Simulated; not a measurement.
**Two runs on C$_{2}$H$_{7}$FGe**

System: C$_{2}$H$_{7}$FGe.
Method of run A: RKS PBE0-D4/def2-TZVPP.

The geometry comes from this level: PBE0-D4/def2-TZVP. Text and figures count atoms from 1; the logs count them from 0 in places.

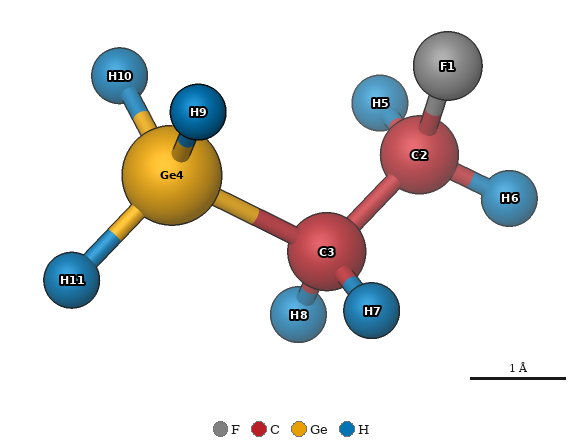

Figure 1. The input geometry (ball-and-stick view, seen at a tilt; atoms are numbered from 1 in the order of the input). Sticks mark near contacts. Bond lengths as drawn: C–C 1.51 Å, C–F 1.39 Å, C–Ge 1.97 Å, C–H 1.09 Å and Ge–H 1.53 to 1.54 Å.

## Input file, run A
```yaml
crystal:
  periodic: [false, false, false]
  atoms:
    - {symbol: F, position_ang: [-1.165692, 1.492235, 0.684547]}
    - {symbol: C, position_ang: [0.173428, 1.381087, 0.337521]}
    - {symbol: C, position_ang: [0.620981, -0.054338, 0.432551]}
    - {symbol: Ge, position_ang: [-0.501881, -1.289122, -0.610126]}
    - {symbol: H, position_ang: [0.278569, 1.765348, -0.682175]}
    - {symbol: H, position_ang: [0.735399, 2.030016, 1.016938]}
    - {symbol: H, position_ang: [0.631749, -0.383884, 1.474598]}
    - {symbol: H, position_ang: [1.645562, -0.131794, 0.057226]}
    - {symbol: H, position_ang: [-1.865415, -1.509581, 0.057500]}
    - {symbol: H, position_ang: [-0.709250, -0.714394, -2.023150]}
    - {symbol: H, position_ang: [0.222052, -2.642672, -0.724829]}
basis:
  gaussian: {orbitals: def2-TZVPP}
hamiltonian: {xc: pbe0, dispersion: d4}
output: {orbitals: {seedname: orbitals}}
```

Launched with:
```bash
dft run in.yaml --threads 4 --pin off --events-out ev --progress --plain --max-ram 10444MiB
```

Hardware: 4 threads of AMD EPYC, 23 GiB of memory available, shared host.

## Output (run A)
```
Functional definition: PBE0
  parameter a = 0.25
  parameter kappa = 0.804
  parameter beta = 0.06672455060314922
  exchange = (1 - a)*pbe_x(kappa = kappa, mu = beta*pi^2/3) + a*exact_x
  correlation = pbe_c(beta = beta)
1330 factors; their error is unknown
mean field evaluation 1: about -61407.0956 eV, gradient 5.1e1 eV
mean field evaluation 2: about -61404.4206 eV, gradient 5.9e1 eV
mean field evaluation 4: about -61412.3659 eV, gradient 2.0e0 eV
mean field evaluation 8: about -61412.3691 eV, gradient 3.3e-2 eV
mean field evaluation 16: about -61412.6387 eV, gradient 3.3e-5 eV
mean field -61412.63865191 eV, -2256.8728434762 hartree, gradient 3.3e-5 eV, S^2 0.000000; 0 other end points of the search recorded, 0 dependent functions left out
reference -61412.63868343 eV, -2256.8728446345 hartree; 30, 30 occupied and 209, 209 virtual orbitals, 1330 factors
Total energy: -61412.79626661 eV, -2256.8786357096 hartree
```

Run B used a changed input.

## The two runs side by side

| quantity | run A | run B |
| --- | --- | --- |
| outcome | converged | converged |
| total energy (hartree) | −2256.878636 | −2256.406230 |
| HOMO (eV) | −8.61 | −8.59 |
| LUMO (eV) | 0.85 | 1.26 |
| basis functions | 239 | 109 |
| wall time (shared host) | 2.4 s | 1.1 s |

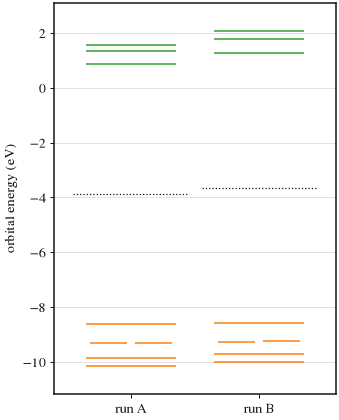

Figure 2. The five highest filled and three lowest empty orbital energies of the two runs; the dotted lines part filled from empty levels. The HOMO–LUMO gap is 9.46 eV in run A and 9.85 eV in run B.

What was changed in the input?

The change (lines with − go, lines with + come):
```diff
-  gaussian: {orbitals: def2-TZVPP}
+  gaussian: {orbitals: def2-SVP}
```

The total energy of run B is 296.4 kcal/mol higher, which measures the change of settings and not a stability. The LUMO goes from 0.85 to 1.26 eV. The basis functions go from 239 to 109.

## Output (run B)
```
Functional definition: PBE0
  parameter a = 0.25
  parameter kappa = 0.804
  parameter beta = 0.06672455060314922
  exchange = (1 - a)*pbe_x(kappa = kappa, mu = beta*pi^2/3) + a*exact_x
  correlation = pbe_c(beta = beta)
1096 factors; integrals over basis functions are off by at most 1.5e-3 eV
mean field evaluation 1: about -61395.9222 eV, gradient 4.1e1 eV
mean field evaluation 2: about -61394.6414 eV, gradient 4.6e1 eV
mean field evaluation 4: about -61399.6504 eV, gradient 1.6e0 eV
mean field evaluation 8: about -61399.7838 eV, gradient 6.3e-2 eV
mean field evaluation 16: about -61399.7838 eV, gradient 7.2e-5 eV
mean field -61399.78383891 eV, -2256.4004378117 hartree, gradient 7.2e-5 eV, S^2 0.000000; 0 other end points of the search recorded, 0 dependent functions left out
reference -61399.78386545 eV, -2256.4004387870 hartree; 30, 30 occupied and 79, 79 virtual orbitals, 1096 factors
Total energy: -61399.94144863 eV, -2256.4062298620 hartree
```
